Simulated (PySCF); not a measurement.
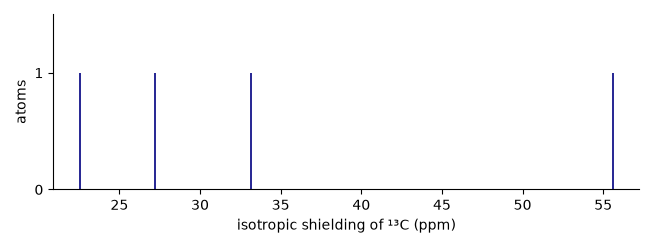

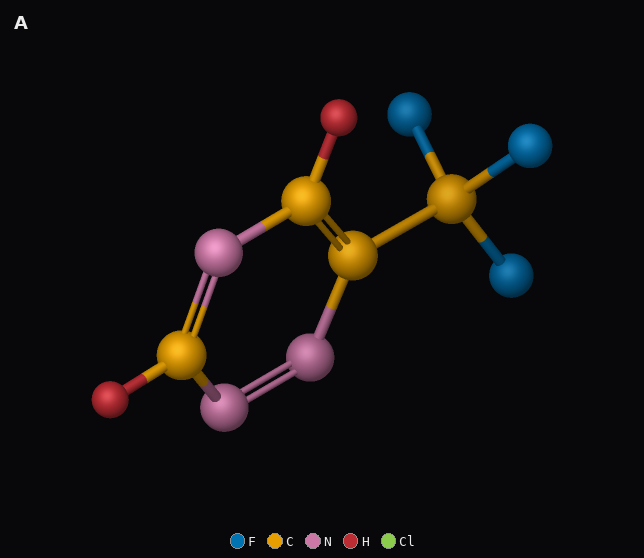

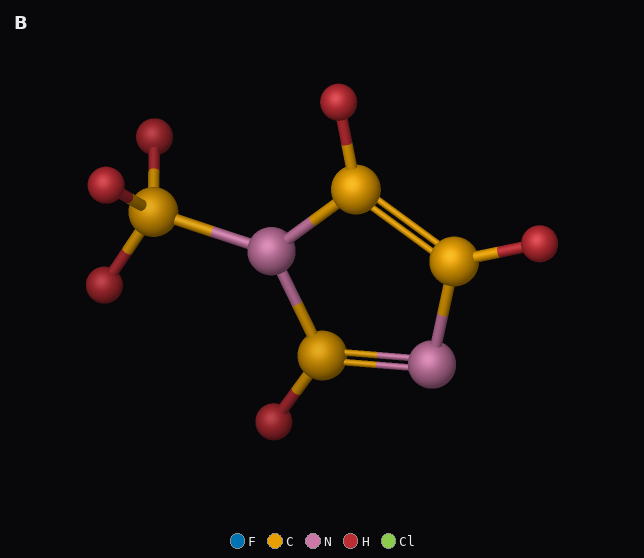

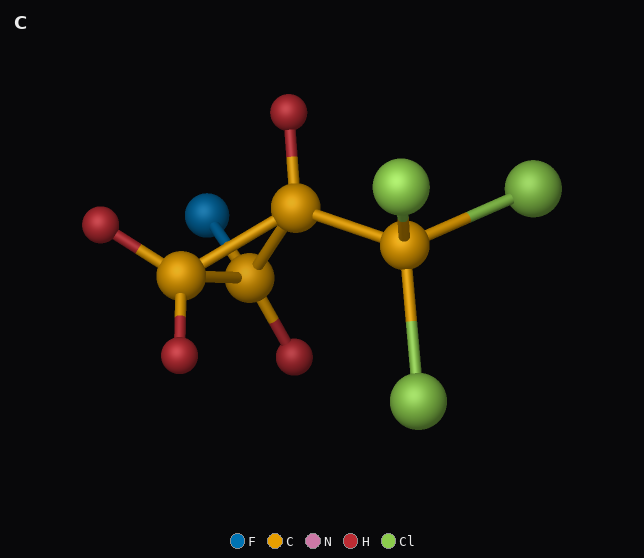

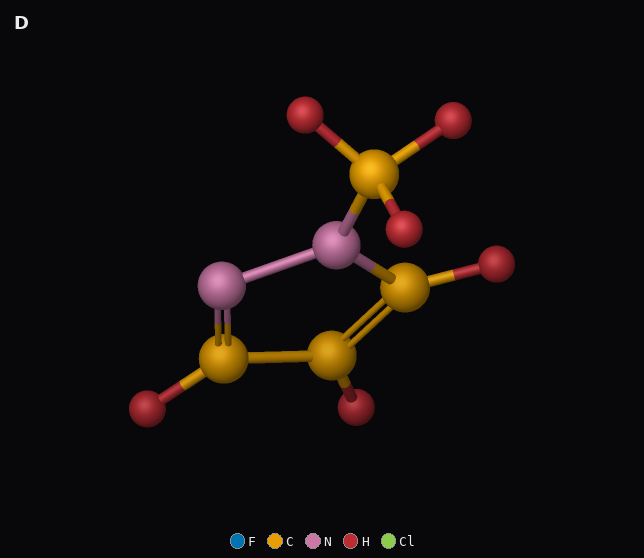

The sticks are computed shieldings of one of the molecules, for one fixed geometry (GFN2-xTB) with near-equal lines merged to their mean. Low shielding means a high chemical shift. Method: GIAO PBE0/pcSseg-1 NMR shielding, non-relativistic, gas phase (PySCF 2.14.0).

Which molecule gives this pattern?

Answer. A, `FC(F)(F)c1cncnn1`. Its 4 C atoms give lines at 22.5, 27.2, 33.2, 55.6 ppm.

Timing: 4 timed runs behind this (PBE0/pcSseg-1 NMR shielding; inputs of 12 atoms) needed 8.3 to 30 s of wall time each, on one thread of Arm Neoverse V1 or Arm Neoverse V2. The hosts were shared, so the times are rough.
